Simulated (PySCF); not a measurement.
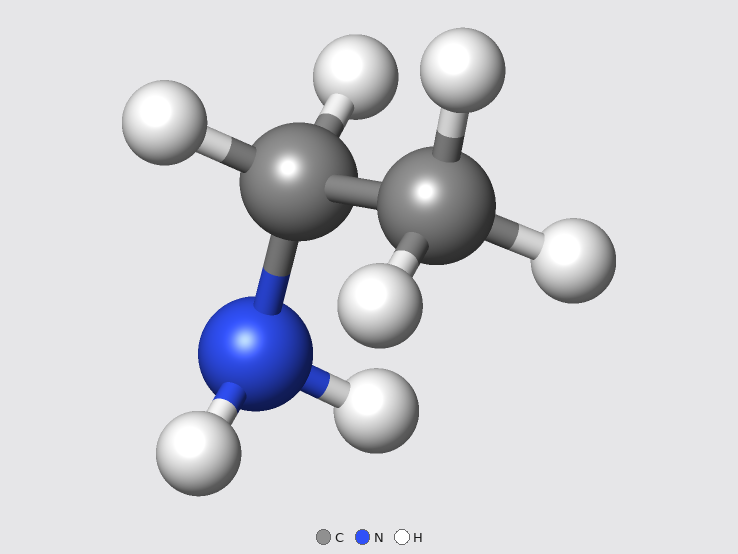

Source: calculation with PySCF.

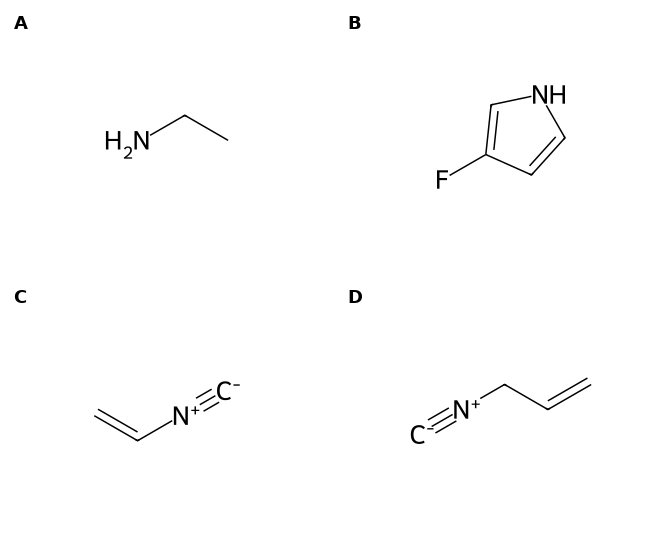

Which structural formula matches the 3D model?

Answer. A, `CCN`.

Timing: 4 timed runs behind this (inputs of 7 to 10 atoms) needed 11 to 33 s of wall time each, on one thread of various AMD EPYC and Intel Xeon processors. The hosts were shared with other jobs.
